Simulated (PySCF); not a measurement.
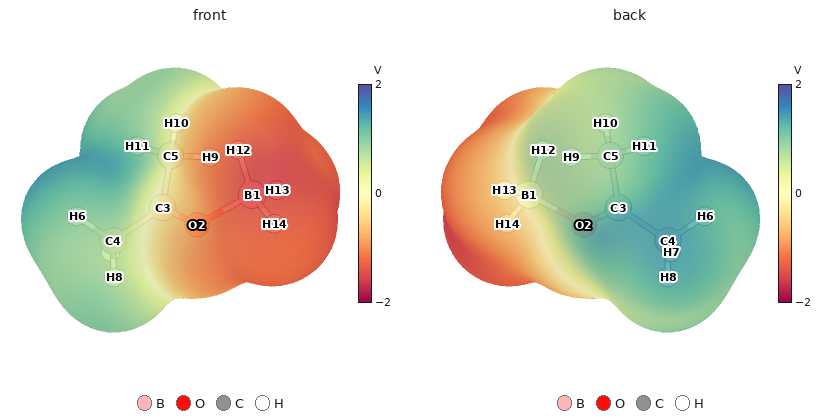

C3H9BO (B(OCMe2)H3). The electrostatic potential painted on the density surface at 0.001 e/bohr³, seen from the front and from behind; the colour scale runs from red (negative) to blue (positive).

Geometry: PBE0-D3(BJ)/def2-SVP.

Theory: PBE0/pcSseg-1, SCF density, gas phase, non-relativistic (PySCF 2.14.0).

```yaml
atoms:
  - { symbol: B, position_ang: [-0.5024, -1.0406, -1.7440] }
  - { symbol: O, position_ang: [-0.4544, -0.9678, -0.1627] }
  - { symbol: C, position_ang: [-0.0055, -0.0198, 0.4903] }
  - { symbol: C, position_ang: [-0.0299, -0.1111, 1.9746] }
  - { symbol: C, position_ang: [0.5451, 1.1794, -0.1803] }
  - { symbol: H, position_ang: [0.9916, 0.0068, 2.3701] }
  - { symbol: H, position_ang: [-0.6235, 0.7220, 2.3850] }
  - { symbol: H, position_ang: [-0.4531, -1.0698, 2.2965] }
  - { symbol: H, position_ang: [-0.2236, 1.5789, -0.8636] }
  - { symbol: H, position_ang: [1.3614, 0.8562, -0.8491] }
  - { symbol: H, position_ang: [0.8898, 1.9437, 0.5252] }
  - { symbol: H, position_ang: [0.6659, -0.9261, -2.1097] }
  - { symbol: H, position_ang: [-1.1805, -0.0762, -2.0924] }
  - { symbol: H, position_ang: [-1.0002, -2.1195, -1.9968] }
```

Describe the electrostatic potential map.

Answer. The most negative region (about −1.5 V, or −35 kcal/mol for a unit charge) lies over H14, the most positive (about +1.4 V, or +32 kcal/mol for a unit charge) over the C and H atoms.

How polar is the molecule by this calculation?

Answer. Its dipole moment is 6.49 D.

The PBE0/pcSseg-1 NMR shielding run behind this (14 atoms in its input) took 38 s on one thread of AMD EPYC, with a peak memory of 0.65 GiB. The host was shared, so the time is rough.
